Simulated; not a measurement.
NaN (triplet)

The calculation's input:

```
crystal:
  periodic: [false, false, false]
  atoms:
    - { symbol: Na, position_ang: [0.0, 0.0, 0.0] }
    - { symbol: "N", position_ang: [0.0, 0.0, 2.23] }
basis:
  gaussian:
    orbitals: def2-SVP
hamiltonian:
  xc: blyp
magnetization:
  spin_polarized: true
  initial_magnetization: 2.0
output:
  orbitals: {}
  forces: true
```

Launched as:

```sh
python nna.py
```

⟨S²⟩ = 2.14, above the pure value of 2.00.

Theory: SCF blyp, Gaussian basis.

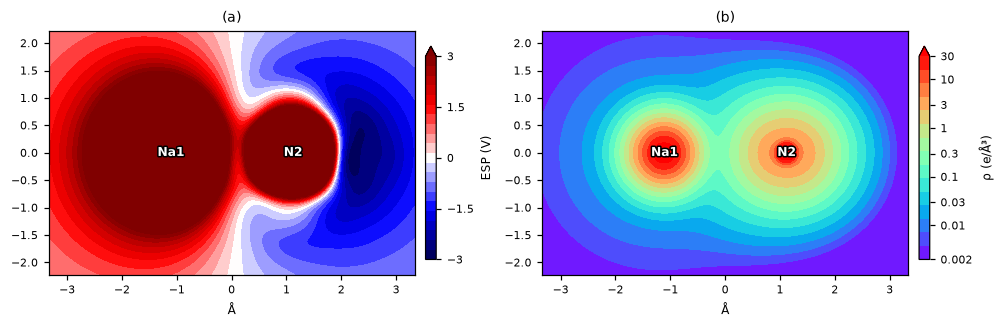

Figure 1. (a) electrostatic potential; (b) electron density on a plane that holds the molecular axis.

Describe what can be read from this map.

- The plane passes through Na and N nuclei.
- Na–N (2.23 Å): ρ at the midpoint is about 0.26 e/Å³.
- In this plane, outside the dense part of the molecule, the potential is most negative (−2.8 V) near N2.

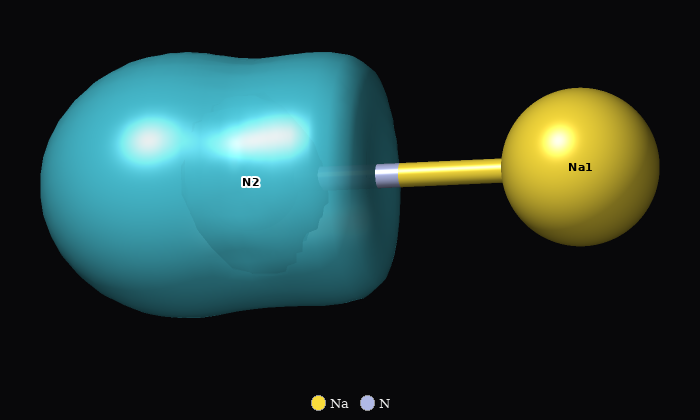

Figure 2. Isosurface of the ELF at 0.75 (cyan), seen from one side. Only the valence region is drawn (cores and ρ < 0.01 e/Å³ removed).

Describe the localisation domains.

The ELF exceeds this value in one region wrapped around N (its valence shell).


Na–N (2.23 Å): the ELF peaks at about 0.95 in the valence shell of N, 0.7 Å from its nucleus, and is about 0.25 at the midpoint (a closed-shell, largely ionic contact).

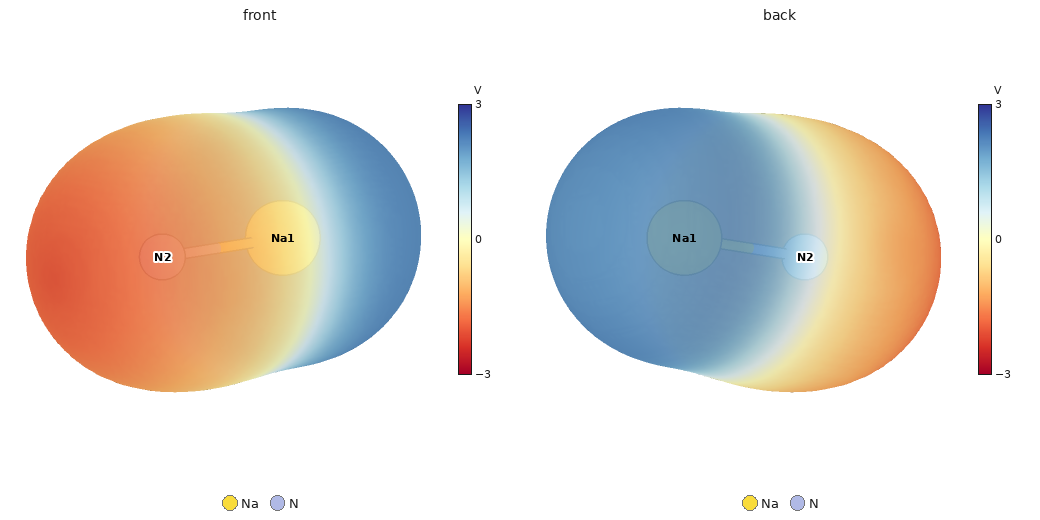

Figure 3. The electrostatic potential painted on the density surface at 0.001 e/bohr³, seen from the front and from behind; red is negative and blue positive.

Where is the surface potential most negative and most positive?

The most negative region (about −2.0 V) lies over N2, the most positive (about +2.1 V) over Na1. N2 is a likely acceptor of a hydrogen bond.

Run time: the run behind this (2 atoms in its input) took 3.2 s on one thread of Arm Neoverse V1. The host was shared with other jobs. The program was a development build.
